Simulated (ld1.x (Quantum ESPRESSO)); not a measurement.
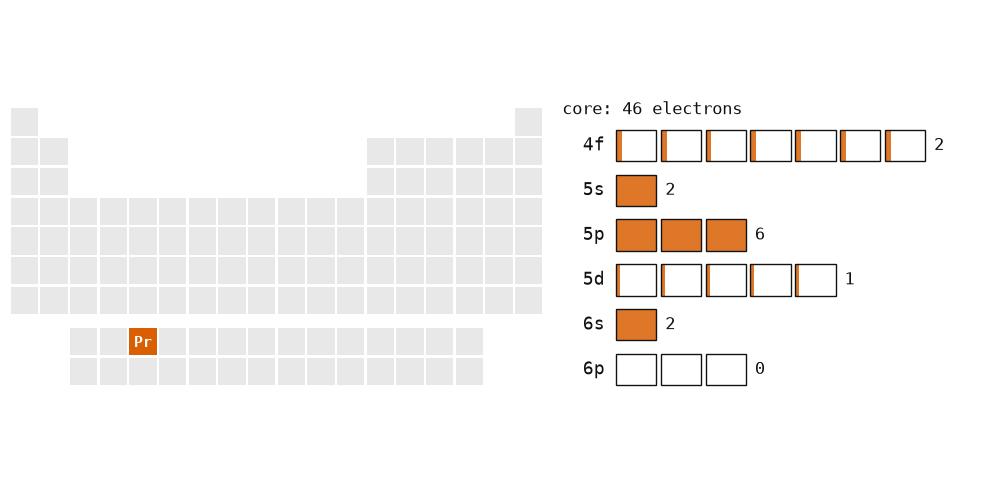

Left, the place of praseodymium in the periodic table; right, the valence shells of the reference configuration: a box for each of the 2l + 1 orbitals, shaded by the share of the shell that is filled, with the electron count at the right.

# Run report: Pr, pseudopotential generation (part 1 of 2)

Praseodymium (Pr, Z = 59), core [Kr] 4d10, reference valence 4f2 5s2 5p6 5d1 6s2 6p0, valence charge 13. Computed at this level: PAW potential, PBE, fully relativistic, made with ld1.x (Quantum ESPRESSO) 7.5.

## Input
```
 &input
   title='Pr', zed=59., rel=2, dft='PBE', iswitch=3,
   config='[Xe] 4f2 5d1 6s2 6p0', rel_dist='average',
   nld=7, rlderiv=4.65, eminld=-5.0, emaxld=5.0, deld=0.02
 /
 &inputp
   pseudotype=3, lpaw=.true., tm=.true., lloc=-1, rcloc=2.70,
   nlcc=.false.,
   which_augfun='PSQ', rmatch_augfun_nc=.true.,
   file_pseudopw='Pr.UPF', file_wfcaegen='ae.wfc', file_wfcncgen='nc.wfc', file_beta='beta', file_chi='chi', file_wfcusgen='us.wfc'
 /
8
5S  1  0   2.00   0.00  2.25  2.45  0.0
6S  2  0   2.00   0.00  2.25  2.45  0.0
5P  2  1   6.00   0.00  2.85  3.20  0.0
6P  3  1   0.00   0.00  2.85  3.20  0.0
5D  3  2   1.00   0.00  3.40  4.30  0.0
5D  3  2   0.00   0.65  3.40  4.30  0.0
4F  4  3   2.00   0.00  1.35  1.45  0.0
4F  4  3   0.00   2.55  1.35  1.45  0.0
 &test
   configts(1)='4f2 5s2 5p6 5d1 6s2 6p0'
 /
```

## Input of the test run
```
 &input
   title='Pr', zed=59., rel=2, dft='PBE', iswitch=2,
   config='[Xe] 4f2 5d1 6s2 6p0', rel_dist='average'
 /
 &test
   file_pseudo='Pr.UPF', nconf=8,
   configts(1)='4f2 5s2 5p6 5d1 6s2 6p0',
   configts(2)='4f3 5s2 5p6 5d0 6s2 6p0',
   configts(3)='4f3 5s2 5p6 5d0 6s1 6p0',
   configts(4)='4f3 5s2 5p6 5d0 6s0 6p0',
   configts(5)='4f3 5s2 5p6 5d0 6s0 6p2',
   configts(6)='4f1 5s2 5p6 5d0 6s0 6p0',
   configts(7)='4f3 5s2 5p6 5d0 6s0 6p1',
   configts(8)='4f2 5s2 5p6 5d1 6s1 6p0'
 /
```

Run as:
```bash
ld1.x < Pr.in > Pr.out
```

## Log
```
     Program LD1 v.7.5
     --------------------------- All-electron run ----------------------------

     Pr
     dirac relativistic calculation

     atomic number is 59.00
     dft =PBE   lsd =0 sic =0 latt =0  beta=0.20 tr2=1.0E-14
     Exchange-correlation= PBE
                           (   1   4   3   4   0   0   0)
     mesh =1255 r(mesh) =  99.23220 a.u. xmin = -7.00 dx = 0.01250
     1 Ry =  13.60569312 eV, c = 137.03599908

     n l j   nl                  e(Ry)          e(Ha)          e(eV)
     Spin orbit split results
     1 0 0.5 1S 1( 2.00)     -3071.1906     -1535.5953    -41785.6772
     2 0 0.5 2S 1( 2.00)      -494.2635      -247.1318     -6724.7979
     2 1 0.5 2P 1( 2.00)      -467.1189      -233.5595     -6355.4770
     2 1 1.5 2P 1( 4.00)      -431.6777      -215.8389     -5873.2745
     3 0 0.5 3S 1( 2.00)      -107.0727       -53.5364     -1456.7984
     3 1 0.5 3P 1( 2.00)       -95.5358       -47.7679     -1299.8310
     3 1 1.5 3P 1( 4.00)       -88.5155       -44.2578     -1204.3153
     4 0 0.5 4S 1( 2.00)       -21.6801       -10.8400      -294.9726
     4 1 0.5 4P 1( 2.00)       -17.3581        -8.6791      -236.1693
     4 1 1.5 4P 1( 4.00)       -15.8382        -7.9191      -215.4901
     3 2 1.5 3D 1( 4.00)       -68.3966       -34.1983      -930.5833
     3 2 2.5 3D 1( 6.00)       -66.8842       -33.4421      -910.0059
     5 0 0.5 5S 1( 2.00)        -3.0951        -1.5476       -42.1114
     5 1 0.5 5P 1( 2.00)        -1.9145        -0.9572       -26.0475
     5 1 1.5 5P 1( 4.00)        -1.6949        -0.8475       -23.0605
     4 2 1.5 4D 1( 4.00)        -8.7381        -4.3691      -118.8881
     4 2 2.5 4D 1( 6.00)        -8.4698        -4.2349      -115.2373
     4 3 2.5 4F 1( 0.86)        -0.4727        -0.2364        -6.4317
     4 3 3.5 4F 1( 1.14)        -0.4440        -0.2220        -6.0407
     5 2 1.5 5D 1( 0.40)        -0.2299        -0.1149        -3.1278
     5 2 2.5 5D 1( 0.60)        -0.2141        -0.1071        -2.9133
     6 0 0.5 6S 1( 2.00)        -0.2798        -0.1399        -3.8068
     6 1 0.5 6P 1( 0.00)        -0.1087        -0.0544        -1.4790
     6 1 1.5 6P 1( 0.00)        -0.0948        -0.0474        -1.2899
     Averaged results
     1 0     1S 1( 2.00)     -3071.1906     -1535.5953    -41785.6772
     2 0     2S 1( 2.00)      -494.2635      -247.1318     -6724.7979
     2 1     2P 1( 6.00)      -443.4915      -221.7457     -6034.0087
     3 0     3S 1( 2.00)      -107.0727       -53.5364     -1456.7984
     3 1     3P 1( 6.00)       -90.8556       -45.4278     -1236.1538
     4 0     4S 1( 2.00)       -21.6801       -10.8400      -294.9726
     4 1     4P 1( 6.00)       -16.3449        -8.1724      -222.3831
     3 2     3D 1(10.00)       -67.4892       -33.7446      -918.2369
     5 0     5S 1( 2.00)        -3.0951        -1.5476       -42.1114
     5 1     5P 1( 6.00)        -1.7681        -0.8840       -24.0562
     4 2     4D 1(10.00)        -8.5771        -4.2886      -116.6976
     4 3     4F 1( 2.00)        -0.4563        -0.2281        -6.2083
     5 2     5D 1( 1.00)        -0.2204        -0.1102        -2.9991
     6 0     6S 1( 2.00)        -0.2798        -0.1399        -3.8068
     6 1     6P 1( 0.00)        -0.0994        -0.0497        -1.3529

     final scf error:  4.9E-15 reached in  24 iterations

     Etot =  -18485.150504 Ry,   -9242.575252 Ha, -251503.285096 eV

     Ekin =   19884.888814 Ry,    9942.444407 Ha,  270547.694981 eV
     Encl =  -45083.261560 Ry,  -22541.630780 Ha, -613389.021772 eV
     Eh   =    7145.926129 Ry,    3572.963064 Ha,   97225.277988 eV
     Exc  =    -432.703887 Ry,    -216.351943 Ha,   -5887.236294 eV

     normalization and overlap integrals

     s(1S/1S) =  1.000000  <r> =   0.0241  <r2> =    0.0008  r(max) =   0.0153
     s(2S/2S) =  1.000000  <r> =   0.1026  <r2> =    0.0125  r(max) =   0.0872
     s(2P/2P) =  1.000000  <r> =   0.0861  <r2> =    0.0091  r(max) =   0.0670
     s(2P/2P) =  1.000000  <r> =   0.0924  <r2> =    0.0104  r(max) =   0.0723
     s(3S/3S) =  1.000000  <r> =   0.2720  <r2> =    0.0847  r(max) =   0.2491
     s(3P/3P) =  1.000000  <r> =   0.2617  <r2> =    0.0796  r(max) =   0.2369
     s(3P/3P) =  1.000000  <r> =   0.2740  <r2> =    0.0871  r(max) =   0.2491
     s(4S/4S) =  1.000000  <r> =   0.6213  <r2> =    0.4357  r(max) =   0.5755
     s(4P/4P) =  1.000000  <r> =   0.6387  <r2> =    0.4641  r(max) =   0.5901
     s(4P/4P) =  1.000000  <r> =   0.6663  <r2> =    0.5047  r(max) =   0.6126
     s(3D/3D) =  1.000000  <r> =   0.2453  <r2> =    0.0710  r(max) =   0.1989
     s(3D/3D) =  1.000000  <r> =   0.2491  <r2> =    0.0731  r(max) =   0.2014
     s(5S/5S) =  1.000000  <r> =   1.4822  <r2> =    2.4685  r(max) =   1.3464
     s(5P/5P) =  1.000000  <r> =   1.6630  <r2> =    3.1349  r(max) =   1.4696
     s(5P/5P) =  1.000000  <r> =   1.7473  <r2> =    3.4635  r(max) =   1.5257
     s(4D/4D) =  1.000000  <r> =   0.7174  <r2> =    0.5969  r(max) =   0.6281
     s(4D/4D) =  1.000000  <r> =   0.7271  <r2> =    0.6131  r(max) =   0.6360
     s(4F/4F) =  1.000000  <r> =   1.0409  <r2> =    1.4338  r(max) =   0.6770
     s(4F/4F) =  1.000000  <r> =   1.0531  <r2> =    1.4720  r(max) =   0.6770
     s(5D/5D) =  1.000000  <r> =   2.8740  <r2> =   10.0296  r(max) =   2.0854
     s(5D/5D) =  1.000000  <r> =   2.9506  <r2> =   10.5912  r(max) =   2.1382
     s(6S/6S) =  1.000000  <r> =   4.2814  <r2> =   20.7720  r(max) =   3.6600
     s(6P/6P) =  1.000000  <r> =   5.6553  <r2> =   36.7309  r(max) =   4.6412
     s(6P/6P) =  1.000000  <r> =   5.9623  <r2> =   40.8308  r(max) =   4.8791

     ------------------------ End of All-electron run ------------------------

     --------------------- Generating PAW atomic setup --------------------

      Generating local potential from pseudized AE potential:
      Matching radius rcloc =   2.7000

      Local pseudo, rcloc= 2.711 Estimated cut-off energy=     3.40 Ry

      Computing core charge for PAW:

       r > 1.04 : true rho core
       r < 1.04 : rho core = a sin(br)/r    a=  19.82  b=   2.61

      Integrated core pseudo-charge :  10.07

     Fully relativistic calculation: |psi|^2

     Wfc 5S LC norm =  0.99977985 SC norm =  0.00022015 missing  0.00000000
     Speed at rcutus      0.427 a.u.,  v/c =  0.003114,  (v/c)^2 = -0.00000970

     Wfc 6S LC norm =  0.99997382 SC norm =  0.00002534 missing  0.00000084
     Speed at rcutus      0.393 a.u.,  v/c =  0.002870,  (v/c)^2 =  0.00000823

     Wfc 5P LC norm =  0.99982461 SC norm =  0.00017539 missing  0.00000000
     Speed at rcutus      0.203 a.u.,  v/c =  0.001480,  (v/c)^2 = -0.00000219

     Wfc 5P LC norm =  0.99984007 SC norm =  0.00015992 missing  0.00000001
     Speed at rcutus      0.215 a.u.,  v/c =  0.001569,  (v/c)^2 = -0.00000246

     Wfc 6P LC norm =  0.99998569 SC norm =  0.00001424 missing  0.00000008
     Speed at rcutus      0.289 a.u.,  v/c =  0.002107,  (v/c)^2 =  0.00000444

     Wfc 6P LC norm =  0.99998707 SC norm =  0.00001133 missing  0.00000160
     Speed at rcutus      0.256 a.u.,  v/c =  0.001871,  (v/c)^2 =  0.00000350

     Wfc 5D LC norm =  0.99993706 SC norm =  0.00006293 missing  0.00000002
     Speed at rcutus      0.167 a.u.,  v/c =  0.001220,  (v/c)^2 =  0.00000149

     Wfc 5D LC norm =  0.99994013 SC norm =  0.00005919 missing  0.00000068
     Speed at rcutus      0.178 a.u.,  v/c =  0.001299,  (v/c)^2 =  0.00000169

     Wfc 4F LC norm =  0.99962471 SC norm =  0.00037529 missing  0.00000000
     Speed at rcutus      1.330 a.u.,  v/c =  0.009705,  (v/c)^2 =  0.00009418

     Wfc 4F LC norm =  0.99963056 SC norm =  0.00036943 missing  0.00000001
     Speed at rcutus      1.343 a.u.,  v/c =  0.009800,  (v/c)^2 =  0.00009604
      Wfc-us  5S rcutus= 2.453  Estimated cut-off energy=     9.28 Ry
      Wfc-us  6S rcutus= 2.453  Estimated cut-off energy=    18.74 Ry
      Wfc-us  5P rcutus= 3.230  Estimated cut-off energy=     8.52 Ry
      Wfc-us  5P rcutus= 3.230  Estimated cut-off energy=     8.43 Ry
      Wfc-us  6P rcutus= 3.230  Estimated cut-off energy=    15.95 Ry
      Wfc-us  6P rcutus= 3.230  Estimated cut-off energy=    15.80 Ry
      Wfc-us  5D rcutus= 4.252  Estimated cut-off energy=     6.52 Ry
      Wfc-us  5D rcutus= 4.252  Estimated cut-off energy=     6.50 Ry
      Wfc-us  5D rcutus= 4.252  Estimated cut-off energy=     5.78 Ry
      Wfc-us  5D rcutus= 4.252  Estimated cut-off energy=     5.74 Ry
      Wfc-us  4F rcutus= 1.451  Estimated cut-off energy=    75.11 Ry
      Wfc-us  4F rcutus= 1.451  Estimated cut-off energy=    75.06 Ry
      Wfc-us  4F rcutus= 1.451  Estimated cut-off energy=   128.38 Ry
      Wfc-us  4F rcutus= 1.451  Estimated cut-off energy=   128.11 Ry

     Required augmentation: PSQ   radius:    4.300000
      Problem with multipole  7  2:  7  2 l3=  4      0.0000143
      Problem with multipole  7  2:  8  2 l3=  4      0.0000143
      Problem with multipole  8  2:  8  2 l3=  4      0.0000142

     Q pseudized with Bessel functions
     Expected ecutrho=     331.9055 due to l1=  2   l2=  3

     Estimated PAW energy = -509.689967 Ryd

     The PAW screened D coefficients
     2.57088     1.66133     0.00000     0.00000     0.00000     0.00000
     0.00000     0.00000     0.00000     0.00000     0.00000     0.00000
     0.00000     0.00000
     1.66133     0.75223     0.00000     0.00000     0.00000     0.00000
     0.00000     0.00000     0.00000     0.00000     0.00000     0.00000
     0.00000     0.00000
     0.00000     0.00000    -1.17376     0.00000     0.50986     0.00000
     0.00000     0.00000     0.00000     0.00000     0.00000     0.00000
     0.00000     0.00000
     0.00000     0.00000     0.00000    -0.82536     0.00000     0.48867
     0.00000     0.00000     0.00000     0.00000     0.00000     0.00000
     0.00000     0.00000
     0.00000     0.00000     0.50986     0.00000     0.29002     0.00000
     0.00000     0.00000     0.00000     0.00000     0.00000     0.00000
     0.00000     0.00000
     0.00000     0.00000     0.00000     0.48867     0.00000     0.26135
     0.00000     0.00000     0.00000     0.00000     0.00000     0.00000
     0.00000     0.00000
     0.00000     0.00000     0.00000     0.00000     0.00000     0.00000
    -0.18128     0.00000    -0.01645     0.00000     0.00000     0.00000
     0.00000     0.00000
     0.00000     0.00000     0.00000     0.00000     0.00000     0.00000
     0.00000    -0.16281     0.00000    -0.01524     0.00000     0.00000
     0.00000     0.00000
     0.00000     0.00000     0.00000     0.00000     0.00000     0.00000
    -0.01645     0.00000     0.11938     0.00000     0.00000     0.00000
     0.00000     0.00000
     0.00000     0.00000     0.00000     0.00000     0.00000     0.00000
     0.00000    -0.01524     0.00000     0.11892     0.00000     0.00000
     0.00000     0.00000
     0.00000     0.00000     0.00000     0.00000     0.00000     0.00000
     0.00000     0.00000     0.00000     0.00000    -4.20754     0.00000
    -4.25249     0.00000
     0.00000     0.00000     0.00000     0.00000     0.00000     0.00000
     0.00000     0.00000     0.00000     0.00000     0.00000    -4.18551
     0.00000    -4.15416
     0.00000     0.00000     0.00000     0.00000     0.00000     0.00000
     0.00000     0.00000     0.00000     0.00000    -4.25249     0.00000
   -12.21079     0.00000
     0.00000     0.00000     0.00000     0.00000     0.00000     0.00000
     0.00000     0.00000     0.00000     0.00000     0.00000    -4.15416
     0.00000   -11.52227

     The PAW descreened D coefficients (US)
     0.12324    -0.31432     0.00000     0.00000     0.00000     0.00000
     0.00000     0.00000     0.00000     0.00000     0.00000     0.00000
     0.00000     0.00000
    -0.31432    -0.37306     0.00000     0.00000     0.00000     0.00000
     0.00000     0.00000     0.00000     0.00000     0.00000     0.00000
     0.00000     0.00000
     0.00000     0.00000     2.07706     0.00000    -0.39714     0.00000
     0.00000     0.00000     0.00000     0.00000     0.00000     0.00000
     0.00000     0.00000
     0.00000     0.00000     0.00000     1.80894     0.00000    -0.33359
     0.00000     0.00000     0.00000     0.00000     0.00000     0.00000
     0.00000     0.00000
     0.00000     0.00000    -0.39714     0.00000    -2.56460     0.00000
     0.00000     0.00000     0.00000     0.00000     0.00000     0.00000
     0.00000     0.00000
     0.00000     0.00000     0.00000    -0.33359     0.00000    -1.89550
     0.00000     0.00000     0.00000     0.00000     0.00000     0.00000
     0.00000     0.00000
     0.00000     0.00000     0.00000     0.00000     0.00000     0.00000
     1.24928     0.00000     1.15324     0.00000     0.00000     0.00000
     0.00000     0.00000
     0.00000     0.00000     0.00000     0.00000     0.00000     0.00000
     0.00000     1.14246     0.00000     1.11328     0.00000     0.00000
     0.00000     0.00000
     0.00000     0.00000     0.00000     0.00000     0.00000     0.00000
     1.15324     0.00000     1.03193     0.00000     0.00000     0.00000
     0.00000     0.00000
     0.00000     0.00000     0.00000     0.00000     0.00000     0.00000
     0.00000     1.11328     0.00000     1.04743     0.00000     0.00000
     0.00000     0.00000
     0.00000     0.00000     0.00000     0.00000     0.00000     0.00000
     0.00000     0.00000     0.00000     0.00000     0.87462     0.00000
    -2.15057     0.00000
     0.00000     0.00000     0.00000     0.00000     0.00000     0.00000
     0.00000     0.00000     0.00000     0.00000     0.00000     0.82110
     0.00000    -2.00190
     0.00000     0.00000     0.00000     0.00000     0.00000     0.00000
     0.00000     0.00000     0.00000     0.00000    -2.15057     0.00000
   -13.09986     0.00000
     0.00000     0.00000     0.00000     0.00000     0.00000     0.00000
     0.00000     0.00000     0.00000     0.00000     0.00000    -2.00190
     0.00000   -12.25624

     ------------------- End of pseudopotential generation -------------------
```

(Continued in part 2.) Outcome of the run: generated.

The calculation behind this needed 4.9 s (wall time) on one thread (processor not recorded).
